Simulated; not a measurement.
# NaTaS3 (model cell, started as cubic perovskite with Ta in the octahedra): a soft mode frozen in, part 2 of 3

Which phase does NaTaS3 (model cell, started as cubic perovskite with Ta in the octahedra) fall into along its unstable mode, and how much energy does it gain?

DFT PBE, scalar-relativistic, plane waves, PAW; PAW set soft_1.

So far, highest frequency on the path or at a solved wavevector (cm⁻¹): step 2 (the dispersion) 493. Also lowest frequency on the path (cm⁻¹): step 2 -143.

The structure was built from a prototype and need not be the compound's stable phase.

## Step 4: The mode frozen in, largest atomic shift 0.04 Å

The atoms are moved along the unstable eigenvector, the largest shift by 0.04 Å, with the cell fixed.

Contents of input.yaml:

```yaml
crystal:
  lattice:
    - [4.8341712185, 4.8341712185, 0.0]
    - [4.8341712185, 0.0, 4.8341712185]
    - [4.8341712185, 0.0, -4.8341712185]
  atoms:
    - { symbol: Na, position: [0.0, 0.0, 0.0] }
    - { symbol: Na, position: [0.0, 0.5, 0.5] }
    - { symbol: Ta, position: [0.5, 0.25, 0.75] }
    - { symbol: Ta, position: [0.5, 0.75, 0.25] }
    - { symbol: S, position: [0.5, 0.0023345679, -0.0023345679] }
    - { symbol: S, position: [0.5, 0.4976654321, 0.5023345679] }
    - { symbol: S, position: [-0.0082744277, 0.5041372138, 0.0041372138] }
    - { symbol: S, position: [0.0082744277, -0.0041372138, 0.4958627862] }
    - { symbol: S, position: [0.5, 0.0018026459, 0.5018026459] }
    - { symbol: S, position: [0.5, 0.4981973541, -0.0018026459] }
kpoints:
  mp_grid: { grid: [8, 8, 8] }
hamiltonian:
  xc: pbe
  pseudopotentials: { kind: paw, paw: { folder: soft_1 } }
scf:
  occupations: { method: methfessel_paxton, width: 0.2 }
output:
  forces: true
  stress: true
  eigenvalues: true
```

Command:

```console
$ dft run input.yaml --threads 4 --pin off --max-ram 16384MiB --backend cpu --events-out ev --progress --plain --runs-dir out
```

Numbers of over 12 decimals in the logs are rounded to 6 here.

Output:

```text
[...]
Crystal: 10 atoms, lattice volume = 225.942 Å³
Basis set: ecut = 420 eV, 4477 PW (Γ), exchange–correlation on 96×96×96 points (8 copies of the dense FFT grid, shifted against one another)
Bands: 50, of which v1, the nominal top of the filled ones, is band 40 counted from 1 (39 counted from 0)
Symmetry: 8 space group operations
[...]
k-points: 95 of 512
[...]
k-point 0: bands = [... 36 lower, 5.5535, 5.6810, 5.6881, 5.7279, 6.3308, 6.3680, 6.3745, 8.1954, ... 6 higher]
  k-point 1: bands = [... 36 lower, 5.3647, 6.0390, 6.0552, 6.1536, 6.2341, 6.3304, 6.3578, 8.4650, ... 6 higher]
  k-point 2: bands = [... 36 lower, 5.1709, 5.9036, 5.9220, 6.0724, 6.6031, 6.7524, 6.7682, 8.4682, ... 6 higher]
  k-point 94: bands = [... 36 lower, 4.5572, 5.3797, 5.3811, 5.7314, 6.3540, 8.2335, 8.5687, 8.5858, ... 6 higher]
[key lines of the parts left out:]
SCF converged after 10 iterations
Free energy (F): -28260.259487 eV
Fermi energy:    6.215112 eV
P = ⅓ Tr σ = 0.0149 GPa (0.149 kbar)
```

Elapsed: 23 s, on 4 threads of Arm Neoverse V1, shared host; peak memory 1.1 GiB; 91 s of CPU time.

This step gave:

| Item | Value |
| --- | --- |
| pressure | 0.01491 GPa |
| gap on the k-mesh | 0.03046 eV |
| energy from the undistorted cell | -0.964 meV/atom |

The energy, extrapolated to zero smearing, is -0.96 meV/atom against the undistorted cell.

The run ends at a pressure of 0.01 GPa, with forces up to 0.043 eV/Å.

## Step 5: Energy along the mode, all amplitudes (two of the runs are shown above)

An imaginary frequency means negative curvature, so the energy should fall and then rise again as anharmonic terms take over.

Numbers from this step:

```
depth at the lowest point sampled  : 0.964 meV/atom
largest atomic shift at that point : 0.04 Å
```

Energy from the parent against largest atomic shift:

| largest atomic shift (Å) | energy from the parent (meV/atom) |
| --- | --- |
| 0.0000 | 0 |
| 0.0400 | -0.964 |
| 0.0800 | 0.133 |
| 0.1400 | 14.4 |

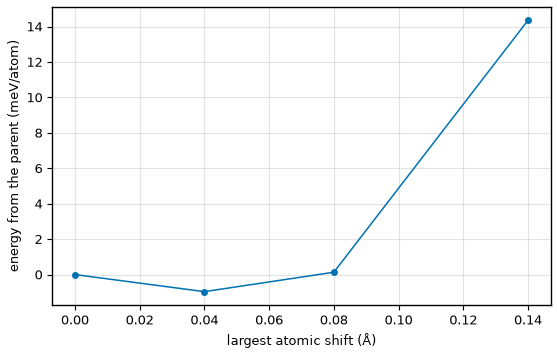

Energy from the parent, plotted against largest atomic shift.

Displacement at unit largest shift by atom:

```csv
atom,x (Å),y (Å),z (Å),size
Na1,0.00,0.00,0.00,0.00
Na2,0.00,0.00,0.00,0.00
Ta3,0.00,0.00,0.00,0.00
Ta4,0.00,0.00,0.00,0.00
S5,0.00,0.00,0.56,0.56
S6,0.00,0.00,-0.56,0.56
S7,0.00,-1.00,0.00,1.00
S8,0.00,1.00,0.00,1.00
S9,0.44,0.00,0.00,0.44
S10,-0.44,0.00,0.00,0.44
```

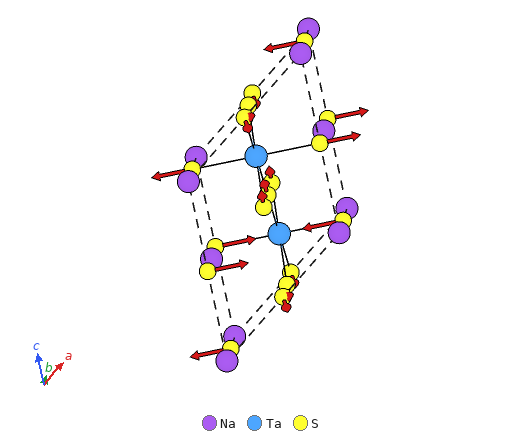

Displacement at unit largest shift as arrows, the longest 1 Å. Some periodic images of atoms are drawn too.

The lowest of the steps tried is at 0.04 Å, 0.964 meV/atom below the parent; the bottom of the well need not coincide with a step.

## Step 6: Relaxing from the distorted cell

Starting from the lowest point found, all atoms and the cell are let go, so that strain and other modes of the same symmetry can join in.

input.yaml: that of step 4 with these lines changed.

```diff
@@ -27 +27,6 @@
   eigenvalues: true
+relax:
+  adjacent_minimum: "off"
+  f_tol: 0.002
+  max_steps: 120
+  cell: { stress_tol: 0.03 }
```

Output:

```text
[...]
Crystal: 10 atoms, lattice volume = 225.942 Å³
Basis set: ecut = 420 eV, 4477 PW (Γ), exchange–correlation on 96×96×96 points (8 copies of the dense FFT grid, shifted against one another)
Bands: 50, of which v1, the nominal top of the filled ones, is band 40 counted from 1 (39 counted from 0)
Symmetry: 8 space group operations
[...]
k-points: 95 of 512
[...]
SCF iter   1: F=—  HF=-28261.027877 eV  |F-HF|=—  |Δ(HF+E_count)|=         —  Δρ=3.74e-2  dr2=2.17e0  ethr=3.10e-3  ⟨swp⟩=8.0  Hψ=19905  notcnv=0
[...]
SCF iter  10: F=-28260.259487 eV  HF=-28260.259487 eV  |F-HF|=1.08e-8  |Δ(HF+E_count)|=   1.45e-7  S|Δr|=    0.00e0  Δρ=1.76e-6  dr2=7.22e-9  ethr=1.25e-10  ⟨swp⟩=12.9  Hψ=19635  notcnv=0
SCF 1 converged in 10 iterations: F = -28260.259487 eV  dr2 = 7.22e-9
[...]
relax step   1: F+E_penalty+E_count = -28260.25948720 eV  Δ(F+E_penalty+E_count) = +0.000e0 eV  max|allowed force component| = 4.270e-2 eV/Å  Δτ_max = 0.0000 Å  P = +0.015 GPa  Ω = 225.942 Å³  (10 SCF iters, dr2 threshold 1.00e-7 eV, accepted)
Crystal: 10 atoms, lattice volume = 226.026 Å³
[...]
SCF iter   5: F=-28260.259833 eV  HF=-28260.259833 eV  |F-HF|=2.61e-8  |Δ(HF+E_count)|=   8.33e-8  S|Δr|=    0.00e0  Δρ=2.54e-6  dr2=3.49e-8  ethr=1.42e-10  ⟨swp⟩=4.7  Hψ=18017  notcnv=0
SCF 2 converged in 5 iterations: F = -28260.259833 eV  dr2 = 3.49e-8
relax step   2: F+E_penalty+E_count = -28260.25983341 eV  Δ(F+E_penalty+E_count) = -3.462e-4 eV  max|allowed force component| = 3.460e-2 eV/Å  Δτ_max = 0.0026 Å  P = -0.003 GPa  Ω = 226.026 Å³  energy of the carried Pulay correction = -8.980e-6 eV  (5 SCF iters, dr2 threshold 1.14e-7 eV, accepted)
Crystal: 10 atoms, lattice volume = 226.041 Å³
[...]
SCF iter   6: F=-28260.260076 eV  HF=-28260.260076 eV  |F-HF|=2.83e-9  |Δ(HF+E_count)|=   4.34e-8  S|Δr|=    0.00e0  Δρ=3.22e-6  dr2=1.80e-8  ethr=9.35e-11  ⟨swp⟩=7.5  Hψ=19878  notcnv=0
SCF 3 converged in 6 iterations: F = -28260.260076 eV  dr2 = 1.80e-8
relax step   3: F+E_penalty+E_count = -28260.26007649 eV  Δ(F+E_penalty+E_count) = -2.431e-4 eV  max|allowed force component| = 2.968e-2 eV/Å  Δτ_max = 0.0103 Å  P = +0.053 GPa  Ω = 226.041 Å³  energy of the carried Pulay correction = -1.057e-5 eV  (6 SCF iters, dr2 threshold 7.48e-8 eV, accepted)
[... from here on, the SCF cycles and remarks between the steps are left out ...]
relax step   4: F+E_penalty+E_count = -28260.26019105 eV  Δ(F+E_penalty+E_count) = -1.146e-4 eV  max|allowed force component| = 1.265e-2 eV/Å  Δτ_max = 0.0042 Å  P = -0.023 GPa  Ω = 226.182 Å³  energy of the carried Pulay correction = -2.559e-5 eV  (6 SCF iters, dr2 threshold 5.50e-8 eV, accepted)
relax step   5: F+E_penalty+E_count = -28260.26017205 eV  Δ(F+E_penalty+E_count) = +1.900e-5 eV  max|allowed force component| = 2.358e-2 eV/Å  Δτ_max = 0.0014 Å  P = -0.004 GPa  Ω = 226.124 Å³  energy of the carried Pulay correction = -1.949e-5 eV  (5 SCF iters, dr2 threshold 1.00e-8 eV, rejected (line search))
relax step   6: F+E_penalty+E_count = -28260.26021705 eV  Δ(F+E_penalty+E_count) = -2.600e-5 eV  max|allowed force component| = 2.406e-3 eV/Å  Δτ_max = 0.0007 Å  P = +0.007 GPa  Ω = 226.107 Å³  energy of the carried Pulay correction = -1.763e-5 eV  (7 SCF iters, accepted)
relax step   7: F+E_penalty+E_count = -28260.26021732 eV  Δ(F+E_penalty+E_count) = -2.743e-7 eV  max|allowed force component| = 3.340e-3 eV/Å  Δτ_max = 0.0002 Å  P = +0.000 GPa  Ω = 226.125 Å³  energy of the carried Pulay correction = -1.956e-5 eV  (6 SCF iters, dr2 threshold 3.62e-10 eV, accepted)
relax step   8: F+E_penalty+E_count = -28260.26022152 eV  Δ(F+E_penalty+E_count) = -4.198e-6 eV  max|allowed force component| = 6.184e-3 eV/Å  Δτ_max = 0.0011 Å  P = -0.012 GPa  Ω = 226.162 Å³  energy of the carried Pulay correction = -2.347e-5 eV  (7 SCF iters, dr2 threshold 6.97e-10 eV, accepted)
relax step   9: F+E_penalty+E_count = -28260.26023537 eV  Δ(F+E_penalty+E_count) = -1.385e-5 eV  max|allowed force component| = 2.304e-2 eV/Å  Δτ_max = 0.0076 Å  P = -0.064 GPa  Ω = 226.334 Å³  energy of the carried Pulay correction = -4.186e-5 eV  (8 SCF iters, dr2 threshold 2.39e-9 eV, accepted)
relax step  10: F+E_penalty+E_count = -28260.26026708 eV  Δ(F+E_penalty+E_count) = -3.171e-5 eV  max|allowed force component| = 1.980e-2 eV/Å  Δτ_max = 0.0010 Å  P = -0.061 GPa  Ω = 226.325 Å³  energy of the carried Pulay correction = -4.088e-5 eV  (5 SCF iters, dr2 threshold 3.32e-8 eV, accepted)
relax step  11: F+E_penalty+E_count = -28260.25924888 eV  Δ(F+E_penalty+E_count) = +1.018e-3 eV  max|allowed force component| = 5.315e-2 eV/Å  Δτ_max = 0.0335 Å  P = -0.063 GPa  Ω = 226.133 Å³  energy of the carried Pulay correction = -2.037e-5 eV  (8 SCF iters, dr2 threshold 2.45e-8 eV, rejected (line search))
relax step  12: F+E_penalty+E_count = -28260.26031160 eV  Δ(F+E_penalty+E_count) = -4.453e-5 eV  max|allowed force component| = 1.759e-2 eV/Å  Δτ_max = 0.0163 Å  P = -0.040 GPa  Ω = 226.201 Å³  energy of the carried Pulay correction = -2.765e-5 eV  (11 SCF iters, accepted)
relax step  13: F+E_penalty+E_count = -28260.10187126 eV  Δ(F+E_penalty+E_count) = +1.584e-1 eV  max|allowed force component| = 1.436e0 eV/Å  Δτ_max = 0.0978 Å  P = +1.948 GPa  Ω = 224.026 Å³  energy of the carried Pulay correction = +2.052e-4 eV  (10 SCF iters, dr2 threshold 1.93e-8 eV, rejected (line search))
relax step  14: F+E_penalty+E_count = -28260.23766586 eV  Δ(F+E_penalty+E_count) = +2.265e-2 eV  max|allowed force component| = 3.373e-1 eV/Å  Δτ_max = 0.0481 Å  P = +0.987 GPa  Ω = 224.227 Å³  energy of the carried Pulay correction = +1.836e-4 eV  (14 SCF iters, rejected (line search))
relax step  15: F+E_penalty+E_count = -28260.26038452 eV  Δ(F+E_penalty+E_count) = -7.292e-5 eV  max|allowed force component| = 1.092e-2 eV/Å  Δτ_max = 0.0014 Å  P = -0.023 GPa  Ω = 226.177 Å³  energy of the carried Pulay correction = -2.511e-5 eV  (10 SCF iters, accepted)
relax step  16: F+E_penalty+E_count = -28260.26027613 eV  Δ(F+E_penalty+E_count) = +1.084e-4 eV  max|allowed force component| = 9.285e-3 eV/Å  Δτ_max = 0.0199 Å  P = +0.004 GPa  Ω = 226.146 Å³  energy of the carried Pulay correction = -2.180e-5 eV  (9 SCF iters, dr2 threshold 7.45e-9 eV, rejected (line search))
relax step  17: F+E_penalty+E_count = -28260.26044530 eV  Δ(F+E_penalty+E_count) = -6.078e-5 eV  max|allowed force component| = 4.004e-4 eV/Å  Δτ_max = 0.0051 Å  P = -0.001 GPa  Ω = 226.150 Å³  energy of the carried Pulay correction = -2.226e-5 eV  (10 SCF iters, accepted)
[...]
SCF iter   6: F=-28260.260475 eV  HF=-28260.260475 eV  |F-HF|=7.28e-12  |Δ(HF+E_count)|=  1.09e-11  S|Δr|=    0.00e0  Δρ=2.75e-8  dr2=2.07e-12  ethr=1.00e-12  ⟨swp⟩=6.7  Hψ=17724  notcnv=0
SCF 18 converged in 6 iterations: F = -28260.260475 eV  dr2 = 2.07e-12
relax step  18: F+E_penalty+E_count = -28260.26047514 eV  Δ(F+E_penalty+E_count) = -2.984e-5 eV  max|allowed force component| = 4.012e-4 eV/Å  Δτ_max = 0.0000 Å  P = -0.001 GPa  Ω = 226.150 Å³  stress off target by 3.26e-3 GPa  SCF on the basis re-selected at this cell (its energy is not comparable with the rows above)  (6 SCF iters)
basis re-selected at this cell: Δ(F+E_penalty+E_count) = -2.984e-5 eV, ΔP = -0.000 GPa vs the last step (what re-selecting the basis moved, of the pressure what is left beyond the Pulay correction that the steps carried, after the strain that the cell walked since its last selection, with what the two solves' SCF thresholds leave and, on support functions, any second-order correction that the steps lacked; it is no m [...]
SCF converged after 6 iterations
[...]
Free energy (F): -28260.260475 eV
[...]
Internal energy: -28260.269923 eV  (E = F + TS)
E sigma→0 (E₀):  -28260.262837 eV
Entropy (-TS):   0.009447 eV (0.945 meV/atom)
Fermi energy:    6.204822 eV
[...]
--- Forces (eV/Å), atoms counted from 1 ---
  atom   1  Na     0.00000000    -0.00000000    -0.00000000
  atom   2  Na     0.00000000     0.00000000     0.00000000
  atom   3  Ta     0.00000000     0.00000000     0.00000000
  atom   4  Ta     0.00000000     0.00000000     0.00000000
  atom   5  S      0.00000000     0.00000000    -0.00040117
  atom   6  S      0.00000000    -0.00000000     0.00040117
  atom   7  S      0.00000000    -0.00020443    -0.00000000
  atom   8  S      0.00000000     0.00020443     0.00000000
  atom   9  S     -0.00023407     0.00000000     0.00000000
  atom  10  S      0.00023407    -0.00000000    -0.00000000
  max |Σ_I F_I| component: 0.00e0 eV/Å
--- Stress (GPa, compression-positive) ---
       -0.003259      -0.000000       0.000000
       -0.000000      -0.000670       0.000000
        0.000000       0.000000       0.001667
  P = ⅓ Tr σ = -0.0008 GPa (-0.008 kbar)
--- Band table (eV; the first three rows and the last of 95) ---
  k-point 0: bands = [... 36 lower, 5.5441, 5.6341, 5.6964, 5.6965, 6.3446, 6.3447, 6.4025, 8.1763, ... 6 higher]
  k-point 1: bands = [... 36 lower, 5.3558, 5.9735, 6.0678, 6.0815, 6.2912, 6.3044, 6.4027, 8.4453, ... 6 higher]
  k-point 2: bands = [... 36 lower, 5.1620, 5.8773, 5.9097, 6.0550, 6.6045, 6.7474, 6.7755, 8.4583, ... 6 higher]
  k-point 94: bands = [... 36 lower, 4.5511, 5.3695, 5.3696, 5.6810, 6.3857, 8.2123, 8.5575, 8.5575, ... 6 higher]
--- Relaxed structure (17 steps of the walk, 12 accepted, 1 SCFs on fresh bases) ---
  F+E_penalty+E_count = -28260.26047514 eV   max|allowed force component| = 4.012e-4 eV/Å   (the final SCF, on the basis selected at the relaxed cell)
  cell:  # Å, volume = 226.1504 Å³
    - [4.831673, 4.837691, 0.0]
    - [4.831673, 0.0, 4.837619]
    - [4.831673, 0.0, -4.837619]
  atoms:
    - { symbol: Na, position: [0, 0, 0] }
    - { symbol: Na, position: [0, 0.5, 0.5] }
    - { symbol: Ta, position: [0.500000, 0.25, 0.75] }
    - { symbol: Ta, position: [0.500000, 0.75, 0.25] }
    - { symbol: S, position: [0.500000, 0.00457141, -0.00457141] }
    - { symbol: S, position: [0.500000, 0.495429, 0.504571] }
    - { symbol: S, position: [-0.00913368, 0.504567, 0.00456684] }
    - { symbol: S, position: [0.00913368, -0.00456684, 0.495433] }
    - { symbol: S, position: [0.500000, -1.9568764913213688e-6, 0.499998] }
    - { symbol: S, position: [0.500000, 0.500002, 1.956876491182591e-6] }
```

Run time: 6.2 min. Hardware: 4 threads; peak memory 1.1 GiB.

Relaxation path:

```csv
step,energy less that of the first step (eV),largest force component (eV/Å),pressure (GPa),volume (Å³)
1,0.0000,0.0427,0.01,225.94
2,-0.0003,0.0346,0.00,226.03
3,-0.0006,0.0297,0.05,226.04
4,-0.0007,0.0126,-0.02,226.18
5,-0.0007,0.0236,0.00,226.12
6,-0.0007,0.0024,0.01,226.11
7,-0.0007,0.0033,0.00,226.12
8,-0.0007,0.0062,-0.01,226.16
9,-0.0007,0.0230,-0.06,226.33
10,-0.0008,0.0198,-0.06,226.33
11,0.0002,0.0531,-0.06,226.13
12,-0.0008,0.0176,-0.04,226.20
13,0.1576,1.4362,1.95,224.03
14,0.0218,0.3373,0.99,224.23
15,-0.0009,0.0109,-0.02,226.18
16,-0.0008,0.0093,0.00,226.15
17,-0.0010,0.0004,0.00,226.15
18*,-0.0010,0.0004,0.00,226.15
```

Relaxation steps marked * repeat the geometry before them on a plane-wave basis chosen anew for their cell, so energy and pressure can jump there. Relaxation steps 5, 11, 13, 14, 16 were tried and not accepted.

Forces are held to the 8 operations that the run works with; a distortion that breaks them can't arise in this run.

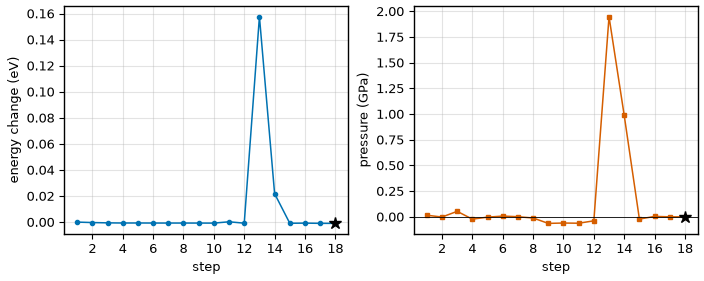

Energy and pressure along the relaxation. Stars mark steps on a basis chosen anew.

```
     cell as run  before  after  change
           a (Å)   6.837  6.837  +0.0 %
           b (Å)   6.837  6.837  +0.0 %
           c (Å)   6.837  6.837  +0.0 %
           α (°)   90.00  90.07  +0.1 %
           β (°)   60.00  60.04  +0.1 %
           γ (°)   60.00  60.04  +0.1 %
volume (Å³/atom)   22.59  22.62  +0.1 %
```

The atoms that moved most (Å, as changes of fractional coordinates times the final cell):

| atom | dx | dy | dz | length |
| --- | --- | --- | --- | --- |
| S5 | 0.000 | 0.000 | 0.022 | 0.022 |
| S6 | 0.000 | 0.000 | -0.022 | 0.022 |
| S9 | -0.017 | 0.000 | 0.000 | 0.017 |
| S10 | 0.017 | 0.000 | 0.000 | 0.017 |

Numbers from this step:

```yaml
pressure: -7.54e-4 GPa
volume_per_atom: 22.62 Å³
gap_on_the_k_mesh: 0.1411 eV
```

The distorted start has space group Fmmm; the relaxation ends in I4/mcm.

## Step 7: The new phase in its own primitive cell

The relaxed structure is symmetrised, reduced to its primitive cell and relaxed tightly, as its phonons need.

Contents of input.yaml:

```yaml
crystal:
  lattice:
    - [-3.4207385891, 3.4207385891, 4.8316728735]
    - [3.4207385891, -3.4207385891, 4.8316728735]
    - [3.4207385891, 3.4207385891, -4.8316728735]
  atoms:
    - { symbol: Na, position: [0.75, 0.75, 0.0] }
    - { symbol: Na, position: [0.25, 0.25, 0.0] }
    - { symbol: Ta, position: [0.5, 0.0, 0.5] }
    - { symbol: Ta, position: [0.0, 0.5, 0.5] }
    - { symbol: S, position: [0.7454285864, 0.7545714136, 0.5] }
    - { symbol: S, position: [0.2545714136, 0.2454285864, 0.5] }
    - { symbol: S, position: [0.2454285864, 0.7454285864, 0.9908571728] }
    - { symbol: S, position: [0.7545714136, 0.2545714136, 0.0091428272] }
    - { symbol: S, position: [0.75, 0.25, 0.5] }
    - { symbol: S, position: [0.25, 0.75, 0.5] }
kpoints:
  mp_grid: { grid: [6, 6, 6] }
hamiltonian:
  xc: pbe
  pseudopotentials: { kind: paw, paw: { folder: soft_1 } }
scf:
  occupations: { method: methfessel_paxton, width: 0.2 }
output:
  forces: true
  stress: true
  eigenvalues: true
relax:
  adjacent_minimum: "off"
  f_tol: 0.001
  max_steps: 60
  cell: { stress_tol: 0.01 }
```

Output:

```text
[...]
Crystal: 10 atoms, lattice volume = 226.150 Å³
Basis set: ecut = 420 eV, 4477 PW (Γ), exchange–correlation on 96×96×96 points (8 copies of the dense FFT grid, shifted against one another)
Bands: 50, of which v1, the nominal top of the filled ones, is band 40 counted from 1 (39 counted from 0)
Symmetry: 16 space group operations
[...]
k-points: 30 of 216
[...]
- { symbol: Na, position: [0.25, 0.25, 0] }
    - { symbol: Ta, position: [0.5, 0, 0.5] }
    - { symbol: Ta, position: [0, 0.5, 0.5] }
    - { symbol: S, position: [0.745213, 0.754787, 0.500000] }
    - { symbol: S, position: [0.254787, 0.245213, 0.500000] }
    - { symbol: S, position: [0.245213, 0.745213, 0.990427] }
    - { symbol: S, position: [0.754787, 0.254787, 0.00957304] }
    - { symbol: S, position: [0.75, 0.250000, 0.5] }
    - { symbol: S, position: [0.250000, 0.75, 0.5] }
[key lines of the parts left out:]
SCF converged after 6 iterations
Free energy (F): -28260.259667 eV
Fermi energy:    6.223672 eV
P = ⅓ Tr σ = -0.0004 GPa (-0.004 kbar)
```

Run time: 29 s. Hardware: 4 threads; peak memory 0.76 GiB; 1.9 min of CPU time.

Little changed from the start: no atom moved by 0.005 Å and no cell edge by 0.1 %.

This step gave:

* pressure: -3.87e-4 GPa
* volume per atom: 22.63 Å³
* gap on the k-mesh: 0.1937 eV
* direct gap on mesh: 0.2230 eV

The largest force component left is 0.044 meV/Å and the pressure is 0.000 GPa, within the tolerances set. The cell now holds 22.63 Å³/atom.

(Continued in part 3 of 3.)

[Logs are printed without paths, hosts, clocks, repeated set-up lines and the standing remarks that a program may print on its own settings, such as how far it seeks lower states.]

[Hosts, paths, dates, database ids (printed as entryN), source tags and the programs' standing remarks are cut or masked in the printed files.]
